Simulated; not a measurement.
**Run report: Si$_{2}$H$_{4}$Cl$_{2}$O, molecular dynamics (part 1 of 6)**

System: Si$_{2}$H$_{4}$Cl$_{2}$O.
Method: RKS PBE-D4/6-31G.

It belongs to a series of runs on one base structure; here: dynamics from the start. Figures and captions count atoms from 1; the log counts them from 0 in places.

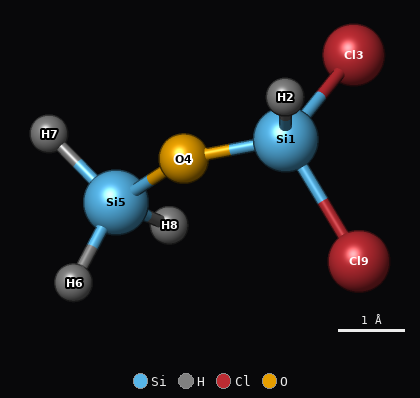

The input geometry (ball-and-stick view, seen at a tilt; atoms are numbered from 1 in the order of the input).

## Summary

```tsv
quantity	value
outcome	finished
mean temperature over the second half	562 K
trajectory	500 steps, 500 fs
ensemble	nvt_nose_hoover
temperature in the input	700.0 K
time step	1.0 fs
potential energy (last step)	−42890.0511 eV
mean-field energy (last step)	−42889.7625 eV
largest force (length of the vector) (last step)	1.545 eV/Å
hardware	1 thread of Arm Neoverse V1, 24 GiB of memory available, shared host
wall time	35 min
peak memory	0.12 GiB
```

## The input
```yaml
crystal:
  periodic: [false, false, false]
  atoms:
    - { symbol: Si, position_ang: [0.021796, -0.146826, 0.153865] }
    - { symbol: H, position_ang: [0.535433, -0.083924, 1.559282] }
    - { symbol: Cl, position_ang: [1.63185, 0.389464, -1.223352] }
    - { symbol: O, position_ang: [-1.282993, 0.888769, -0.044864] }
    - { symbol: Si, position_ang: [-2.528574, 1.505962, -1.102092] }
    - { symbol: H, position_ang: [-3.851641, 0.976035, -0.605683] }
    - { symbol: H, position_ang: [-2.478575, 3.010053, -1.005153] }
    - { symbol: H, position_ang: [-2.266694, 1.048312, -2.519794] }
    - { symbol: Cl, position_ang: [-0.567803, -2.201646, -0.306409] }
basis:
  gaussian: { orbitals: "6-31G" }
hamiltonian:
  xc: pbe
  dispersion: d4
md:
  timestep: 1.0
  n_steps: 500
  ensemble: nvt_nose_hoover
  temperature: 700.0
  initial_velocities: maxwell_boltzmann
  seed: 629567
  nose_hoover: { tau: 50.0, chain_length: 5 }
```

Run as:
```bash
dft run input.yaml --threads 1 --pin off --max-ram 2048MiB --backend cpu --events-out ev --progress --plain --runs-dir out
```

## What the program printed
```
Engine: dft, aarch64-unknown-linux-gnu
Functional definition: PBE
  parameter kappa = 0.804
  parameter beta = 0.06672455060314922
  exchange = pbe_x(kappa = kappa, mu = beta*pi^2/3)
  correlation = pbe_c(beta = beta)
822 factors; integrals over basis functions are off by at most 1.7e-4 eV
mean field evaluation 1: about -42884.1179 eV, gradient 5.8e1 eV
mean field evaluation 2: about -42811.0675 eV, gradient 1.8e2 eV
mean field evaluation 4: about -42889.8537 eV, gradient 1.5e1 eV
mean field evaluation 8: about -42890.5855 eV, gradient 1.8e-1 eV
mean field evaluation 16: about -42890.5856 eV, gradient 2.6e-5 eV
mean field -42890.58558644 eV, -1576.1999480185 hartree, gradient 2.7e-5 eV, S^2 0.000000; 0 other end points of the search recorded, 0 dependent functions left out
the calculation of the forces begins
reference -42890.58562773 eV, -1576.1999495360 hartree; 37, 37 occupied and 32, 32 virtual orbitals, 822 factors
md step     0: t =     0.00 fs  T =   700.0 K  F+E_penalty+E_count = -42890.85505865 eV  E_kin = 0.633374 eV  conserved = -42890.22168466 eV  (26 SCF iters)
these checks for a lower state are left out or cut short: starts, cluster_reference, orbital_swaps, neighbouring_geometries, increment
822 factors; integrals over basis functions are off by at most 1.7e-4 eV
mean field -42890.56651711 eV, -1576.1992472337 hartree, gradient 1.0e-5 eV, S^2 0.000000; 0 other end points of the search recorded, 0 dependent functions left out
the calculation of the forces begins
reference -42890.56655840 eV, -1576.1992487509 hartree; 37, 37 occupied and 32, 32 virtual orbitals, 822 factors
md step     1: t =     1.00 fs  T =   680.2 K  F+E_penalty+E_count = -42890.83646605 eV  E_kin = 0.615430 eV  conserved = -42890.22103816 eV  (28 SCF iters, 3 dispersion substeps)
[... from here on the SCF iterations and repeated set-up lines of each step are left out, up to the last step ...]
md step     2: t =     2.00 fs  T =   630.2 K  F+E_penalty+E_count = -42890.78999246 eV  E_kin = 0.570247 eV  conserved = -42890.21976434 eV  (28 SCF iters, 3 dispersion substeps)
md step     3: t =     3.00 fs  T =   571.1 K  F+E_penalty+E_count = -42890.73524430 eV  E_kin = 0.516767 eV  conserved = -42890.21855550 eV  (28 SCF iters, 3 dispersion substeps)
md step     4: t =     4.00 fs  T =   523.3 K  F+E_penalty+E_count = -42890.69113858 eV  E_kin = 0.473499 eV  conserved = -42890.21784468 eV  (28 SCF iters, 3 dispersion substeps)
md step     5: t =     5.00 fs  T =   499.0 K  F+E_penalty+E_count = -42890.66886178 eV  E_kin = 0.451463 eV  conserved = -42890.21781404 eV  (28 SCF iters, 3 dispersion substeps)
md step     6: t =     6.00 fs  T =   498.6 K  F+E_penalty+E_count = -42890.66891323 eV  E_kin = 0.451171 eV  conserved = -42890.21846579 eV  (27 SCF iters, 3 dispersion substeps)
md step     7: t =     7.00 fs  T =   511.3 K  F+E_penalty+E_count = -42890.68112966 eV  E_kin = 0.462667 eV  conserved = -42890.21960450 eV  (28 SCF iters, 3 dispersion substeps)
md step     8: t =     8.00 fs  T =   518.2 K  F+E_penalty+E_count = -42890.68794807 eV  E_kin = 0.468869 eV  conserved = -42890.22074852 eV  (28 SCF iters, 3 dispersion substeps)
md step     9: t =     9.00 fs  T =   501.1 K  F+E_penalty+E_count = -42890.67225668 eV  E_kin = 0.453407 eV  conserved = -42890.22114004 eV  (28 SCF iters, 3 dispersion substeps)
md step    10: t =    10.00 fs  T =   455.2 K  F+E_penalty+E_count = -42890.62906835 eV  E_kin = 0.411868 eV  conserved = -42890.22017522 eV  (28 SCF iters, 3 dispersion substeps)
md step    11: t =    11.00 fs  T =   397.3 K  F+E_penalty+E_count = -42890.57396502 eV  E_kin = 0.359463 eV  conserved = -42890.21819687 eV  (28 SCF iters, 3 dispersion substeps)
md step    12: t =    12.00 fs  T =   358.8 K  F+E_penalty+E_count = -42890.53693314 eV  E_kin = 0.324659 eV  conserved = -42890.21672957 eV  (28 SCF iters, 3 dispersion substeps)
md step    13: t =    13.00 fs  T =   362.4 K  F+E_penalty+E_count = -42890.53971307 eV  E_kin = 0.327891 eV  conserved = -42890.21713190 eV  (28 SCF iters, 3 dispersion substeps)
md step    14: t =    14.00 fs  T =   402.0 K  F+E_penalty+E_count = -42890.57638805 eV  E_kin = 0.363754 eV  conserved = -42890.21898903 eV  (28 SCF iters, 3 dispersion substeps)
md step    15: t =    15.00 fs  T =   448.9 K  F+E_penalty+E_count = -42890.61912372 eV  E_kin = 0.406130 eV  conserved = -42890.22064926 eV  (28 SCF iters, 3 dispersion substeps)
md step    16: t =    16.00 fs  T =   475.4 K  F+E_penalty+E_count = -42890.64199160 eV  E_kin = 0.430160 eV  conserved = -42890.22102934 eV  (28 SCF iters, 3 dispersion substeps)
md step    17: t =    17.00 fs  T =   473.5 K  F+E_penalty+E_count = -42890.63774923 eV  E_kin = 0.428391 eV  conserved = -42890.22025970 eV  (27 SCF iters, 3 dispersion substeps)
md step    18: t =    18.00 fs  T =   453.9 K  F+E_penalty+E_count = -42890.61705605 eV  E_kin = 0.410683 eV  conserved = -42890.21906009 eV  (27 SCF iters, 3 dispersion substeps)
md step    19: t =    19.00 fs  T =   435.9 K  F+E_penalty+E_count = -42890.59794164 eV  E_kin = 0.394394 eV  conserved = -42890.21807486 eV  (28 SCF iters, 3 dispersion substeps)
md step    20: t =    20.00 fs  T =   435.9 K  F+E_penalty+E_count = -42890.59560243 eV  E_kin = 0.394407 eV  conserved = -42890.21765709 eV  (28 SCF iters, 3 dispersion substeps)
md step    21: t =    21.00 fs  T =   461.1 K  F+E_penalty+E_count = -42890.61655590 eV  E_kin = 0.417221 eV  conserved = -42890.21792505 eV  (28 SCF iters, 3 dispersion substeps)
md step    22: t =    22.00 fs  T =   507.1 K  F+E_penalty+E_count = -42890.65663510 eV  E_kin = 0.458835 eV  conserved = -42890.21882505 eV  (28 SCF iters, 3 dispersion substeps)
md step    23: t =    23.00 fs  T =   558.8 K  F+E_penalty+E_count = -42890.70182889 eV  E_kin = 0.505571 eV  conserved = -42890.22009161 eV  (28 SCF iters, 3 dispersion substeps)
md step    24: t =    24.00 fs  T =   595.0 K  F+E_penalty+E_count = -42890.73256714 eV  E_kin = 0.538385 eV  conserved = -42890.22116893 eV  (28 SCF iters, 3 dispersion substeps)
md step    25: t =    25.00 fs  T =   598.6 K  F+E_penalty+E_count = -42890.73259348 eV  E_kin = 0.541632 eV  conserved = -42890.22130491 eV  (28 SCF iters, 3 dispersion substeps)
md step    26: t =    26.00 fs  T =   568.1 K  F+E_penalty+E_count = -42890.70040202 eV  E_kin = 0.514040 eV  conserved = -42890.22008206 eV  (28 SCF iters, 3 dispersion substeps)
md step    27: t =    27.00 fs  T =   523.5 K  F+E_penalty+E_count = -42890.65482579 eV  E_kin = 0.473656 eV  conserved = -42890.21815272 eV  (28 SCF iters, 3 dispersion substeps)
md step    28: t =    28.00 fs  T =   494.7 K  F+E_penalty+E_count = -42890.62459354 eV  E_kin = 0.447628 eV  conserved = -42890.21711576 eV  (28 SCF iters, 3 dispersion substeps)
md step    29: t =    29.00 fs  T =   497.8 K  F+E_penalty+E_count = -42890.62499712 eV  E_kin = 0.450446 eV  conserved = -42890.21792367 eV  (28 SCF iters, 3 dispersion substeps)
md step    30: t =    30.00 fs  T =   521.0 K  F+E_penalty+E_count = -42890.64428716 eV  E_kin = 0.471405 eV  conserved = -42890.21970335 eV  (28 SCF iters, 3 dispersion substeps)
md step    31: t =    31.00 fs  T =   536.5 K  F+E_penalty+E_count = -42890.65578206 eV  E_kin = 0.485474 eV  conserved = -42890.22084432 eV  (28 SCF iters, 3 dispersion substeps)
md step    32: t =    32.00 fs  T =   524.9 K  F+E_penalty+E_count = -42890.64122639 eV  E_kin = 0.474965 eV  conserved = -42890.22065975 eV  (28 SCF iters, 3 dispersion substeps)
md step    33: t =    33.00 fs  T =   487.0 K  F+E_penalty+E_count = -42890.60197552 eV  E_kin = 0.440623 eV  conserved = -42890.21956453 eV  (28 SCF iters, 3 dispersion substeps)
md step    34: t =    34.00 fs  T =   439.2 K  F+E_penalty+E_count = -42890.55386850 eV  E_kin = 0.397405 eV  conserved = -42890.21830914 eV  (28 SCF iters, 3 dispersion substeps)
md step    35: t =    35.00 fs  T =   402.1 K  F+E_penalty+E_count = -42890.51599644 eV  E_kin = 0.363850 eV  conserved = -42890.21744285 eV  (28 SCF iters, 3 dispersion substeps)
md step    36: t =    36.00 fs  T =   390.5 K  F+E_penalty+E_count = -42890.50186222 eV  E_kin = 0.353348 eV  conserved = -42890.21722103 eV  (22 SCF iters, 3 dispersion substeps)
md step    37: t =    37.00 fs  T =   408.6 K  F+E_penalty+E_count = -42890.51506943 eV  E_kin = 0.369695 eV  conserved = -42890.21768789 eV  (28 SCF iters, 3 dispersion substeps)
md step    38: t =    38.00 fs  T =   448.8 K  F+E_penalty+E_count = -42890.54846306 eV  E_kin = 0.406102 eV  conserved = -42890.21871833 eV  (27 SCF iters, 3 dispersion substeps)
md step    39: t =    39.00 fs  T =   494.2 K  F+E_penalty+E_count = -42890.58610533 eV  E_kin = 0.447134 eV  conserved = -42890.21995005 eV  (28 SCF iters, 3 dispersion substeps)
md step    40: t =    40.00 fs  T =   524.4 K  F+E_penalty+E_count = -42890.60909793 eV  E_kin = 0.474488 eV  conserved = -42890.22074810 eV  (28 SCF iters, 3 dispersion substeps)
md step    41: t =    41.00 fs  T =   527.0 K  F+E_penalty+E_count = -42890.60560447 eV  E_kin = 0.476797 eV  conserved = -42890.22043003 eV  (28 SCF iters, 3 dispersion substeps)
md step    42: t =    42.00 fs  T =   507.6 K  F+E_penalty+E_count = -42890.58101471 eV  E_kin = 0.459291 eV  conserved = -42890.21889830 eV  (28 SCF iters, 3 dispersion substeps)
md step    43: t =    43.00 fs  T =   490.8 K  F+E_penalty+E_count = -42890.55857704 eV  E_kin = 0.444045 eV  conserved = -42890.21722435 eV  (28 SCF iters, 3 dispersion substeps)
md step    44: t =    44.00 fs  T =   502.2 K  F+E_penalty+E_count = -42890.56303465 eV  E_kin = 0.454378 eV  conserved = -42890.21700386 eV  (29 SCF iters, 3 dispersion substeps)
md step    45: t =    45.00 fs  T =   545.5 K  F+E_penalty+E_count = -42890.59763691 eV  E_kin = 0.493575 eV  conserved = -42890.21854714 eV  (29 SCF iters, 3 dispersion substeps)
md step    46: t =    46.00 fs  T =   597.4 K  F+E_penalty+E_count = -42890.63960131 eV  E_kin = 0.540537 eV  conserved = -42890.22040821 eV  (29 SCF iters, 3 dispersion substeps)
md step    47: t =    47.00 fs  T =   627.9 K  F+E_penalty+E_count = -42890.66043507 eV  E_kin = 0.568162 eV  conserved = -42890.22111098 eV  (29 SCF iters, 3 dispersion substeps)
md step    48: t =    48.00 fs  T =   623.4 K  F+E_penalty+E_count = -42890.64790216 eV  E_kin = 0.564056 eV  conserved = -42890.22046319 eV  (29 SCF iters, 3 dispersion substeps)
md step    49: t =    49.00 fs  T =   591.8 K  F+E_penalty+E_count = -42890.61032485 eV  E_kin = 0.535452 eV  conserved = -42890.21916583 eV  (29 SCF iters, 3 dispersion substeps)
md step    50: t =    50.00 fs  T =   553.3 K  F+E_penalty+E_count = -42890.56693653 eV  E_kin = 0.500617 eV  conserved = -42890.21797640 eV  (28 SCF iters, 3 dispersion substeps)
md step    51: t =    51.00 fs  T =   527.8 K  F+E_penalty+E_count = -42890.53617857 eV  E_kin = 0.477592 eV  conserved = -42890.21733811 eV  (28 SCF iters, 3 dispersion substeps)
md step    52: t =    52.00 fs  T =   526.8 K  F+E_penalty+E_count = -42890.52822395 eV  E_kin = 0.476638 eV  conserved = -42890.21740696 eV  (28 SCF iters, 3 dispersion substeps)
md step    53: t =    53.00 fs  T =   549.5 K  F+E_penalty+E_count = -42890.54214988 eV  E_kin = 0.497198 eV  conserved = -42890.21813674 eV  (28 SCF iters, 3 dispersion substeps)
md step    54: t =    54.00 fs  T =   583.9 K  F+E_penalty+E_count = -42890.56654733 eV  E_kin = 0.528336 eV  conserved = -42890.21929208 eV  (28 SCF iters, 3 dispersion substeps)
md step    55: t =    55.00 fs  T =   610.6 K  F+E_penalty+E_count = -42890.58332764 eV  E_kin = 0.552464 eV  conserved = -42890.22039123 eV  (28 SCF iters, 3 dispersion substeps)
md step    56: t =    56.00 fs  T =   611.2 K  F+E_penalty+E_count = -42890.57549538 eV  E_kin = 0.553025 eV  conserved = -42890.22074401 eV  (28 SCF iters, 3 dispersion substeps)
md step    57: t =    57.00 fs  T =   580.3 K  F+E_penalty+E_count = -42890.53792687 eV  E_kin = 0.525023 eV  conserved = -42890.21980334 eV  (28 SCF iters, 3 dispersion substeps)
md step    58: t =    58.00 fs  T =   533.2 K  F+E_penalty+E_count = -42890.48522835 eV  E_kin = 0.482425 eV  conserved = -42890.21786699 eV  (27 SCF iters, 3 dispersion substeps)
md step    59: t =    59.00 fs  T =   500.4 K  F+E_penalty+E_count = -42890.44638763 eV  E_kin = 0.452739 eV  conserved = -42890.21640023 eV  (28 SCF iters, 3 dispersion substeps)
md step    60: t =    60.00 fs  T =   504.5 K  F+E_penalty+E_count = -42890.44293987 eV  E_kin = 0.456477 eV  conserved = -42890.21680695 eV  (28 SCF iters, 3 dispersion substeps)
md step    61: t =    61.00 fs  T =   540.0 K  F+E_penalty+E_count = -42890.46889410 eV  E_kin = 0.488597 eV  conserved = -42890.21864449 eV  (28 SCF iters, 3 dispersion substeps)
md step    62: t =    62.00 fs  T =   578.6 K  F+E_penalty+E_count = -42890.49660515 eV  E_kin = 0.523486 eV  conserved = -42890.22012961 eV  (28 SCF iters, 3 dispersion substeps)
md step    63: t =    63.00 fs  T =   594.6 K  F+E_penalty+E_count = -42890.50209035 eV  E_kin = 0.538025 eV  conserved = -42890.22022657 eV  (28 SCF iters, 3 dispersion substeps)
md step    64: t =    64.00 fs  T =   583.0 K  F+E_penalty+E_count = -42890.48134782 eV  E_kin = 0.527480 eV  conserved = -42890.21925925 eV  (28 SCF iters, 3 dispersion substeps)
md step    65: t =    65.00 fs  T =   556.5 K  F+E_penalty+E_count = -42890.44722969 eV  E_kin = 0.503554 eV  conserved = -42890.21803664 eV  (28 SCF iters, 3 dispersion substeps)
md step    66: t =    66.00 fs  T =   534.4 K  F+E_penalty+E_count = -42890.41771544 eV  E_kin = 0.483555 eV  conserved = -42890.21714498 eV  (28 SCF iters, 3 dispersion substeps)
md step    67: t =    67.00 fs  T =   531.6 K  F+E_penalty+E_count = -42890.40636232 eV  E_kin = 0.480970 eV  conserved = -42890.21683885 eV  (28 SCF iters, 3 dispersion substeps)
md step    68: t =    68.00 fs  T =   553.4 K  F+E_penalty+E_count = -42890.41777000 eV  E_kin = 0.500691 eV  conserved = -42890.21716127 eV  (28 SCF iters, 3 dispersion substeps)
md step    69: t =    69.00 fs  T =   594.5 K  F+E_penalty+E_count = -42890.44672360 eV  E_kin = 0.537926 eV  conserved = -42890.21801547 eV  (28 SCF iters, 3 dispersion substeps)
md step    70: t =    70.00 fs  T =   640.5 K  F+E_penalty+E_count = -42890.47965651 eV  E_kin = 0.579519 eV  conserved = -42890.21914207 eV  (28 SCF iters, 3 dispersion substeps)
md step    71: t =    71.00 fs  T =   672.0 K  F+E_penalty+E_count = -42890.49874321 eV  E_kin = 0.607997 eV  conserved = -42890.22005981 eV  (28 SCF iters, 3 dispersion substeps)
md step    72: t =    72.00 fs  T =   673.3 K  F+E_penalty+E_count = -42890.48957959 eV  E_kin = 0.609203 eV  conserved = -42890.22012891 eV  (28 SCF iters, 3 dispersion substeps)
md step    73: t =    73.00 fs  T =   643.2 K  F+E_penalty+E_count = -42890.45110121 eV  E_kin = 0.581979 eV  conserved = -42890.21894828 eV  (28 SCF iters, 3 dispersion substeps)
md step    74: t =    74.00 fs  T =   600.4 K  F+E_penalty+E_count = -42890.40108623 eV  E_kin = 0.543232 eV  conserved = -42890.21706250 eV  (28 SCF iters, 3 dispersion substeps)
md step    75: t =    75.00 fs  T =   573.7 K  F+E_penalty+E_count = -42890.36720925 eV  E_kin = 0.519112 eV  conserved = -42890.21604616 eV  (28 SCF iters, 3 dispersion substeps)
md step    76: t =    76.00 fs  T =   578.5 K  F+E_penalty+E_count = -42890.36401434 eV  E_kin = 0.523475 eV  conserved = -42890.21695145 eV  (28 SCF iters, 3 dispersion substeps)
md step    77: t =    77.00 fs  T =   601.4 K  F+E_penalty+E_count = -42890.37808872 eV  E_kin = 0.544197 eV  conserved = -42890.21883785 eV  (28 SCF iters, 3 dispersion substeps)
md step    78: t =    78.00 fs  T =   613.0 K  F+E_penalty+E_count = -42890.38101476 eV  E_kin = 0.554651 eV  conserved = -42890.21993236 eV  (27 SCF iters, 3 dispersion substeps)
md step    79: t =    79.00 fs  T =   593.7 K  F+E_penalty+E_count = -42890.35485042 eV  E_kin = 0.537217 eV  conserved = -42890.21959181 eV  (28 SCF iters, 3 dispersion substeps)
md step    80: t =    80.00 fs  T =   546.3 K  F+E_penalty+E_count = -42890.30295555 eV  E_kin = 0.494296 eV  conserved = -42890.21837705 eV  (28 SCF iters, 3 dispersion substeps)
md step    81: t =    81.00 fs  T =   489.0 K  F+E_penalty+E_count = -42890.24290234 eV  E_kin = 0.442436 eV  conserved = -42890.21709130 eV  (28 SCF iters, 3 dispersion substeps)
md step    82: t =    82.00 fs  T =   442.9 K  F+E_penalty+E_count = -42890.19427749 eV  E_kin = 0.400780 eV  conserved = -42890.21623269 eV  (28 SCF iters, 3 dispersion substeps)
md step    83: t =    83.00 fs  T =   423.0 K  F+E_penalty+E_count = -42890.17038177 eV  E_kin = 0.382716 eV  conserved = -42890.21598656 eV  (28 SCF iters, 3 dispersion substeps)
md step    84: t =    84.00 fs  T =   433.8 K  F+E_penalty+E_count = -42890.17508531 eV  E_kin = 0.392493 eV  conserved = -42890.21635174 eV  (28 SCF iters, 3 dispersion substeps)
md step    85: t =    85.00 fs  T =   469.6 K  F+E_penalty+E_count = -42890.20277000 eV  E_kin = 0.424941 eV  conserved = -42890.21721610 eV  (28 SCF iters, 3 dispersion substeps)
md step    86: t =    86.00 fs  T =   516.1 K  F+E_penalty+E_count = -42890.23994995 eV  E_kin = 0.466970 eV  conserved = -42890.21836764 eV  (28 SCF iters, 3 dispersion substeps)
md step    87: t =    87.00 fs  T =   553.6 K  F+E_penalty+E_count = -42890.26855852 eV  E_kin = 0.500869 eV  conserved = -42890.21940698 eV  (28 SCF iters, 3 dispersion substeps)
md step    88: t =    88.00 fs  T =   564.7 K  F+E_penalty+E_count = -42890.27252762 eV  E_kin = 0.510983 eV  conserved = -42890.21966766 eV  (28 SCF iters, 3 dispersion substeps)
```
